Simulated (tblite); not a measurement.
**Run report: C5H11AlS, geometry relaxation (part 1 of 4)**

- system: C5H11AlS, SMILES [AlH3-][S@@+]1C[C@H]2C[C@H]2C1
- method: GFN2-xTB geometry optimisation, gas phase (tblite 0.8.0)

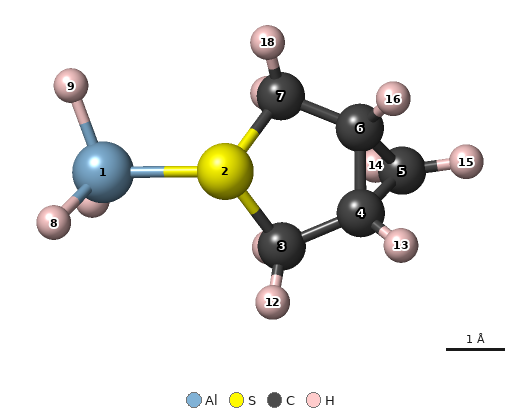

*The starting structure (ball-and-stick view, seen at a tilt; atoms are numbered from 1 in the order of the input). Sticks mark near contacts.*

Bond lengths as drawn: Al–H 1.59 to 1.61 Å, Al–S 2.22 Å, C–C 1.48 to 1.51 Å, C–H 1.10 to 1.12 Å and C–S 1.78 to 1.80 Å.

Input
```
{"job": {"kind": "relax", "xc": "GFN2-xTB", "basis": "xTB"}, "charge": 0, "multiplicity": 1}
Al     2.960200    -0.519300    -0.201600
S      0.952000     0.419000    -0.160600
C     -0.189800    -0.295100    -1.317800
C     -1.483900     0.134000    -0.702400
C     -2.288500    -0.784600     0.190200
C     -1.378600     0.257000     0.766300
C     -0.017100    -0.074600     1.268500
H      3.884800     0.304300    -1.226100
H      3.624800    -0.283200     1.244300
H      2.923400    -2.078500    -0.521900
H     -0.115600    -1.398900    -1.217900
H     -0.033100     0.062100    -2.344200
H     -2.124700     0.812600    -1.298800
H     -1.953700    -1.824100     0.372000
H     -3.366100    -0.535800     0.387500
H     -1.814700     1.195900     1.201600
H      0.075100    -1.168400     1.431000
H      0.336700     0.519100     2.118400
```

The first line tells a small driver script what to run in tblite; the rest is the geometry in Å.

Launch command:
```bash
OMP_NUM_THREADS=1 python <driver script> task.json out
```

Output
```
step      E/eV     max force
  0    -560.16650    3.885
  1    -560.61153    2.835
  2    -560.94155    1.387
  3    -561.07063    0.616
  4    -561.12790    0.573
  5    -561.17039    0.459
  6    -561.19002    0.357
  7    -561.20145    0.279
  8    -561.20803    0.171
  9    -561.21137    0.121
 10    -561.21331    0.095
 11    -561.21507    0.131
 12    -561.21746    0.152
 13    -561.22034    0.164
 14    -561.22318    0.136
 15    -561.22577    0.133
 16    -561.22841    0.124
 17    -561.23143    0.170
 18    -561.23506    0.190
 19    -561.23971    0.179
 20    -561.24618    0.246
 21    -561.25506    0.270
 22    -561.26486    0.250
 23    -561.27367    0.248
 24    -561.28286    0.237
 25    -561.29307    0.325
 26    -561.30517    0.343
 27    -561.31867    0.410
 28    -561.33295    0.378
 29    -561.34839    0.271
 30    -561.36589    0.399
 31    -561.38466    0.389
 32    -561.40098    0.362
 33    -561.36161    1.056
 34    -561.42211    0.267
 35    -561.43003    0.240
 36    -561.45725    0.283
 37    -561.46837    0.260
 38    -561.47942    0.223
 39    -561.48566    0.272
 40    -561.49277    0.232
 41    -561.50429    0.201
 42    -561.51005    0.193
 43    -561.51800    0.199
 44    -561.52623    0.235
 45    -561.53494    0.199
 46    -561.54068    0.188
 47    -561.54414    0.133
 48    -561.54637    0.116
 49    -561.54822    0.101
 50    -561.54968    0.080
 51    -561.55070    0.086
 52    -561.55148    0.072
 53    -561.55234    0.073
 54    -561.55322    0.063
 55    -561.55394    0.062
 56    -561.55448    0.057
 57    -561.55491    0.057
 58    -561.55527    0.040
 59    -561.55558    0.044
 60    -561.55587    0.044
 61    -561.55619    0.057
 62    -561.55652    0.050
 63    -561.55682    0.040
 64    -561.55704    0.031
 65    -561.55722    0.030
 66    -561.55741    0.034
 67    -561.55763    0.037
 68    -561.55786    0.040
 69    -561.55814    0.040
 70    -561.55851    0.053
 71    -561.55905    0.072
 72    -561.55978    0.072
 73    -561.56055    0.087
 74    -561.56119    0.070
 75    -561.56170    0.054
 76    -561.56217    0.063
 77    -561.56268    0.058
 78    -561.56323    0.075
 79    -561.56376    0.059
 80    -561.56429    0.066
 81    -561.56486    0.069
 82    -561.56550    0.073
 83    -561.56620    0.088
 84    -561.56688    0.069
 85    -561.56742    0.042
 86    -561.56773    0.034
 87    -561.56790    0.030
 88    -561.56803    0.026
 89    -561.56812    0.022
 90    -561.56820    0.019
 91    -561.56826    0.017
 92    -561.56834    0.017
 93    -561.56839    0.020
 94    -561.56845    0.019
 95    -561.56849    0.019
 96    -561.56855    0.021
 97    -561.56860    0.020
 98    -561.56866    0.020
 99    -561.56872    0.017
100    -561.56877    0.015
101    -561.56883    0.017
102    -561.56889    0.017
103    -561.56895    0.019
104    -561.56899    0.016
105    -561.56904    0.015
106    -561.56910    0.017
107    -561.56916    0.020
108    -561.56922    0.016
109    -561.56926    0.013
110    -561.56929    0.013
111    -561.56933    0.014
112    -561.56938    0.021
113    -561.56944    0.023
114    -561.56949    0.017
115    -561.56952    0.009
```

Trajectory as extended XYZ (Å, eV, eV/Å), 45 of the 116 frames kept, from step=0 to step=115
```
18
Properties=species:S:1:pos:R:3:forces:R:3 step=0 energy=-560.16650
Al    2.9602   -0.5193   -0.2016    3.6520  -1.3130   0.1770
S     0.9520    0.4190   -0.1606    1.1550   1.6330  -0.1240
C    -0.1898   -0.2951   -1.3178   -0.6650  -1.2350  -0.2960
C    -1.4839    0.1340   -0.7024   -2.0610   0.0750  -1.1880
C    -2.2885   -0.7846    0.1902   -0.2480  -0.1490   1.0040
C    -1.3786    0.2570    0.7663   -1.3360   2.0340   1.1690
C    -0.0171   -0.0746    1.2685    0.1080  -0.7400   0.2230
H     3.8848    0.3043   -1.2261   -0.8050   0.1080  -0.0650
H     3.6248   -0.2832    1.2443   -0.7860   0.1780  -0.0380
H     2.9234   -2.0785   -0.5219   -0.7300   0.2630  -0.0690
H    -0.1156   -1.3989   -1.2179    0.2040   0.3960  -0.5570
H    -0.0331    0.0621   -2.3442    0.0320  -0.2140   0.4440
H    -2.1247    0.8126   -1.2988    0.6650  -0.1680   0.4550
H    -1.9537   -1.8241    0.3720   -0.5480   0.7190  -0.3800
H    -3.3661   -0.5358    0.3875    1.1420  -0.7340  -0.6480
H    -1.8147    1.1959    1.2016    0.2500  -1.0700  -0.1730
H     0.0751   -1.1684    1.4310    0.2060   0.5570   0.1950
H     0.3367    0.5191    2.1184   -0.2350  -0.3400  -0.1280
18
Properties=species:S:1:pos:R:3:forces:R:3 step=3 energy=-561.07063
Al    3.1739   -0.5942   -0.1900    0.5250  -0.1860   0.0210
S     1.0079    0.4871   -0.1741   -0.0440  -0.5130  -0.1450
C    -0.2349   -0.3211   -1.3126    0.1990   0.2190   0.2550
C    -1.5558    0.1075   -0.7207    0.3690   0.1010   0.2460
C    -2.2847   -0.7709    0.2430   -0.0010   0.0830  -0.0670
C    -1.4090    0.2991    0.7838    0.2210  -0.0580  -0.1410
C    -0.0264   -0.0739    1.2579    0.2140   0.3390  -0.2900
H     3.8378    0.3154   -1.2386   -0.0730   0.2010  -0.3470
H     3.5773   -0.2706    1.2534   -0.1370   0.1070   0.4580
H     2.8732   -2.0698   -0.5288   -0.3490  -0.1870  -0.1030
H    -0.0984   -1.3981   -1.2509    0.1570  -0.0480  -0.1040
H    -0.0342    0.0461   -2.3182   -0.1590  -0.0670   0.1150
H    -2.1097    0.8267   -1.2938   -0.1390   0.1570  -0.0610
H    -1.9828   -1.7904    0.3524    0.0700  -0.3320   0.0390
H    -3.3279   -0.5820    0.3506   -0.5800  -0.1950  -0.0700
H    -1.8267    1.1820    1.2187   -0.2510   0.1980   0.2610
H     0.0899   -1.1474    1.4414    0.1100   0.2210  -0.1400
H     0.3215    0.4961    2.1148   -0.1320  -0.0400   0.0730
18
Properties=species:S:1:pos:R:3:forces:R:3 step=5 energy=-561.17039
Al    3.2638   -0.6260   -0.1854   -0.1860   0.0540   0.0090
S     1.0227    0.4740   -0.1864    0.1360  -0.4370  -0.0360
C    -0.2342   -0.3173   -1.2970    0.2540  -0.1050  -0.0270
C    -1.5554    0.1108   -0.7138    0.0950   0.2880   0.1270
C    -2.2872   -0.7681    0.2538   -0.1230  -0.0590  -0.2000
C    -1.4052    0.3097    0.7825   -0.1880   0.1650   0.0600
C    -0.0167   -0.0540    1.2388    0.1280   0.0290   0.0570
H     3.8206    0.3306   -1.2639    0.0620   0.0710  -0.2300
H     3.5559   -0.2607    1.2845    0.0030   0.0210   0.2960
H     2.8379   -2.0787   -0.5370   -0.1310  -0.1100  -0.0530
H    -0.0843   -1.3999   -1.2659    0.0310   0.0910   0.0330
H    -0.0445    0.0384   -2.3045   -0.1180   0.0700  -0.0270
H    -2.1120    0.8377   -1.2942    0.0310  -0.0990   0.0920
H    -1.9874   -1.7972    0.3492    0.0780  -0.0800   0.0580
H    -3.3491   -0.6074    0.3357   -0.1300  -0.1040  -0.0070
H    -1.8445    1.1885    1.2389   -0.0010  -0.1410   0.0290
H     0.1011   -1.1275    1.4345    0.0650   0.2010  -0.2210
H     0.3098    0.4886    2.1185   -0.0050   0.1450   0.0410
18
Properties=species:S:1:pos:R:3:forces:R:3 step=8 energy=-561.20803
Al    3.2656   -0.6268   -0.1826   -0.0690   0.0290   0.0350
S     1.0424    0.4349   -0.1909    0.1440   0.0080   0.0490
C    -0.2208   -0.3184   -1.2941   -0.1070   0.0120  -0.0300
C    -1.5429    0.1272   -0.7028   -0.0200  -0.1190  -0.0400
C    -2.2932   -0.7707    0.2412    0.0870   0.0330   0.0370
C    -1.4114    0.3152    0.7860    0.0190  -0.0670   0.0290
C    -0.0116   -0.0411    1.2379   -0.0920   0.0350   0.0490
H     3.8215    0.3381   -1.2888   -0.0200  -0.0730  -0.0220
H     3.5507   -0.2576    1.3157   -0.0330  -0.0300   0.0090
H     2.8183   -2.0894   -0.5435   -0.0470   0.0330  -0.0050
H    -0.0790   -1.3980   -1.2668   -0.0390  -0.0440  -0.0140
H    -0.0567    0.0433   -2.3041   -0.0180   0.0530  -0.0110
H    -2.1109    0.8350   -1.2887    0.0400   0.0250   0.0050
H    -1.9821   -1.8013    0.3526    0.0210   0.1140  -0.0230
H    -3.3633   -0.6233    0.3301    0.1340  -0.0750  -0.0760
H    -1.8527    1.1834    1.2502   -0.0590  -0.0280   0.0700
H     0.1096   -1.1098    1.4148    0.0230  -0.0150  -0.0270
H     0.3078    0.5010    2.1220    0.0350   0.1090  -0.0360
18
Properties=species:S:1:pos:R:3:forces:R:3 step=10 energy=-561.21331
Al    3.2592   -0.6246   -0.1802    0.0110  -0.0210   0.0160
S     1.0530    0.4277   -0.1888   -0.0890   0.0300   0.0120
C    -0.2229   -0.3190   -1.2959    0.0120   0.0110   0.0110
C    -1.5419    0.1251   -0.7031    0.0130  -0.0160  -0.0050
C    -2.2897   -0.7698    0.2402    0.0540  -0.0080   0.0410
C    -1.4126    0.3139    0.7888    0.0460   0.0140  -0.0180
C    -0.0149   -0.0379    1.2414    0.0420   0.0120  -0.0100
H     3.8211    0.3346   -1.2943   -0.0380  -0.0820   0.0160
H     3.5483   -0.2591    1.3217   -0.0410  -0.0250  -0.0210
H     2.8125   -2.0892   -0.5448   -0.0410   0.0500   0.0060
H    -0.0808   -1.3993   -1.2675   -0.0400  -0.0090  -0.0380
H    -0.0600    0.0477   -2.3050   -0.0080   0.0270   0.0170
H    -2.1080    0.8351   -1.2869    0.0190   0.0360  -0.0070
H    -1.9791   -1.7962    0.3522    0.0740  -0.0270  -0.0130
H    -3.3581   -0.6300    0.3250    0.0280  -0.0330  -0.0580
H    -1.8569    1.1795    1.2555   -0.0550  -0.0200   0.0450
H     0.1124   -1.1071    1.4096    0.0050  -0.0020   0.0400
H     0.3097    0.5102    2.1204    0.0110   0.0620  -0.0350
18
Properties=species:S:1:pos:R:3:forces:R:3 step=13 energy=-561.22034
Al    3.2571   -0.6278   -0.1743   -0.0390  -0.0320  -0.0160
S     1.0531    0.4256   -0.1863   -0.0620   0.0420  -0.0860
C    -0.2238   -0.3189   -1.2964    0.0620   0.0020   0.0040
C    -1.5398    0.1229   -0.7031    0.0290   0.1500   0.0600
C    -2.2766   -0.7717    0.2449   -0.0360  -0.0800  -0.0930
C    -1.4091    0.3168    0.7907   -0.0570   0.0350   0.0200
C    -0.0118   -0.0312    1.2439    0.0440   0.0050  -0.0180
H     3.8126    0.3153   -1.2994   -0.0030  -0.0380   0.0130
H     3.5363   -0.2654    1.3268   -0.0160  -0.0090   0.0050
H     2.7954   -2.0803   -0.5454   -0.0390  -0.0150   0.0130
H    -0.0895   -1.4018   -1.2767    0.0010   0.0460  -0.0360
H    -0.0656    0.0582   -2.3024    0.0230   0.0030   0.0110
H    -2.1001    0.8409   -1.2850   -0.0080  -0.0260   0.0150
H    -1.9606   -1.7953    0.3494    0.1050  -0.0950   0.0100
H    -3.3462   -0.6462    0.3079   -0.0440  -0.0020   0.0330
H    -1.8716    1.1690    1.2700    0.0290  -0.0420  -0.0330
H     0.1174   -1.1018    1.4115    0.0010   0.0630   0.1000
H     0.3141    0.5331    2.1121    0.0100  -0.0070  -0.0020
18
Properties=species:S:1:pos:R:3:forces:R:3 step=16 energy=-561.22841
Al    3.2425   -0.6342   -0.1689   -0.0390  -0.0270  -0.0040
S     1.0467    0.4299   -0.1935    0.1040   0.0670  -0.0040
C    -0.2196   -0.3143   -1.2968   -0.0630   0.0690  -0.0250
C    -1.5318    0.1347   -0.6959   -0.0380  -0.0740  -0.0360
C    -2.2623   -0.7835    0.2376    0.0170   0.0000  -0.0330
C    -1.4094    0.3175    0.7948   -0.0150  -0.1120   0.0190
C    -0.0051   -0.0200    1.2447   -0.0580   0.0470   0.0020
H     3.8030    0.2852   -1.3033    0.0290   0.0180  -0.0070
H     3.5198   -0.2751    1.3328   -0.0120   0.0030   0.0070
H     2.7688   -2.0731   -0.5438   -0.0620  -0.1040   0.0130
H    -0.1006   -1.3990   -1.2925    0.0440   0.0500  -0.0020
H    -0.0682    0.0721   -2.2992    0.0410   0.0020  -0.0390
H    -2.0933    0.8460   -1.2817   -0.0610   0.0040   0.0050
H    -1.9230   -1.8042    0.3461    0.0040   0.0620  -0.0500
H    -3.3356   -0.6671    0.2925    0.0400  -0.0600   0.0660
H    -1.8867    1.1530    1.2844    0.0230   0.0200  -0.0160
H     0.1241   -1.0873    1.4299    0.0360   0.0590   0.0890
H     0.3220    0.5611    2.1013    0.0110  -0.0230   0.0160
18
Properties=species:S:1:pos:R:3:forces:R:3 step=18 energy=-561.23506
Al    3.2271   -0.6433   -0.1660   -0.0150  -0.0380  -0.0020
S     1.0487    0.4411   -0.2018   -0.0040  -0.0010   0.1200
C    -0.2196   -0.3046   -1.2996   -0.0200   0.0740  -0.0370
C    -1.5292    0.1417   -0.6926   -0.0640  -0.1500  -0.0980
C    -2.2516   -0.7951    0.2266    0.0420   0.0440   0.1050
C    -1.4130    0.3099    0.8002    0.0760  -0.0210  -0.0660
C    -0.0033   -0.0075    1.2451    0.0120   0.0240   0.0180
H     3.7986    0.2633   -1.3063    0.0330   0.0210   0.0020
H     3.5057   -0.2824    1.3378   -0.0160  -0.0020  -0.0170
H     2.7414   -2.0785   -0.5409   -0.0650  -0.1030   0.0220
H    -0.1043   -1.3899   -1.3056    0.0650   0.0560   0.0380
H    -0.0654    0.0829   -2.3004    0.0100   0.0350  -0.0690
H    -2.0947    0.8492   -1.2780   -0.0820   0.0270   0.0110
H    -1.8912   -1.8085    0.3389   -0.0470   0.0560  -0.0950
H    -3.3253   -0.6889    0.2886    0.0400  -0.0930   0.0490
H    -1.8945    1.1410    1.2920   -0.0140   0.0170  -0.0070
H     0.1329   -1.0684    1.4556    0.0690   0.0080   0.0040
H     0.3291    0.5796    2.0948   -0.0210   0.0470   0.0230
18
Properties=species:S:1:pos:R:3:forces:R:3 step=21 energy=-561.25506
Al    3.1779   -0.6829   -0.1574    0.0050  -0.0730  -0.0500
S     1.0524    0.4746   -0.2062   -0.1770  -0.0770   0.0670
C    -0.2197   -0.2627   -1.3166    0.1100  -0.0260  -0.0140
C    -1.5333    0.1448   -0.6983    0.0150   0.1430   0.0300
C    -2.2095   -0.8267    0.2124   -0.0040  -0.0200   0.1020
C    -1.4119    0.2926    0.8045    0.0790   0.2390  -0.0980
C     0.0085    0.0354    1.2523    0.1200  -0.0730   0.0590
H     3.7887    0.1930   -1.3155    0.0060  -0.0400   0.0830
H     3.4542   -0.3075    1.3515   -0.0110  -0.0330  -0.0810
H     2.6368   -2.1135   -0.5261   -0.0250   0.0060   0.0640
H    -0.1019   -1.3483   -1.3412    0.1300   0.0580   0.0670
H    -0.0570    0.1283   -2.3161   -0.0560   0.1070   0.0020
H    -2.1136    0.8621   -1.2614   -0.0720  -0.0710   0.0420
H    -1.7946   -1.8166    0.2962   -0.0290  -0.1400  -0.0680
H    -3.2845   -0.7810    0.2839   -0.0300  -0.0500   0.0710
H    -1.9234    1.0997    1.3144    0.0090  -0.0620  -0.1000
H     0.1771   -1.0052    1.5346    0.0720  -0.0490  -0.1750
H     0.3452    0.6556    2.0774   -0.1400   0.1610  -0.0010
18
Properties=species:S:1:pos:R:3:forces:R:3 step=24 energy=-561.28286
Al    3.1109   -0.7416   -0.1542    0.0200  -0.0430  -0.0130
S     1.0421    0.5084   -0.2009    0.1520   0.0940  -0.1560
C    -0.2126   -0.2075   -1.3391   -0.0470   0.0060   0.0890
C    -1.5362    0.1566   -0.7021    0.0770   0.0580   0.1230
C    -2.1529   -0.8650    0.2076    0.0500  -0.0220  -0.1280
C    -1.3963    0.2891    0.7972   -0.0530  -0.1480   0.1220
C     0.0318    0.0836    1.2694   -0.0820   0.0760  -0.0750
H     3.7795    0.1002   -1.3126   -0.0350  -0.0980   0.0980
H     3.3899   -0.3449    1.3534   -0.0050  -0.0730  -0.1000
H     2.5032   -2.1603   -0.4967   -0.0040   0.0760   0.0610
H    -0.0755   -1.2886   -1.3736    0.1140  -0.0150  -0.0200
H    -0.0539    0.2021   -2.3359   -0.0700   0.0920   0.1600
H    -2.1525    0.8671   -1.2361   -0.0230  -0.1220   0.0020
H    -1.6840   -1.8378    0.2307   -0.0190  -0.0200   0.0380
H    -3.2306   -0.9031    0.2937    0.0980   0.0750   0.0810
H    -1.9574    1.0454    1.3268    0.0070   0.0480  -0.0520
H     0.2436   -0.9343    1.6055   -0.0040  -0.0010  -0.1770
H     0.3420    0.7720    2.0552   -0.1760   0.0160  -0.0510
```

Run time: the GFN2-xTB geometry optimisation behind this (18 atoms in its input) needed 1.4 s of wall time on one thread of Arm Neoverse N1, with a peak memory of 0.18 GiB. The host was shared with other jobs.
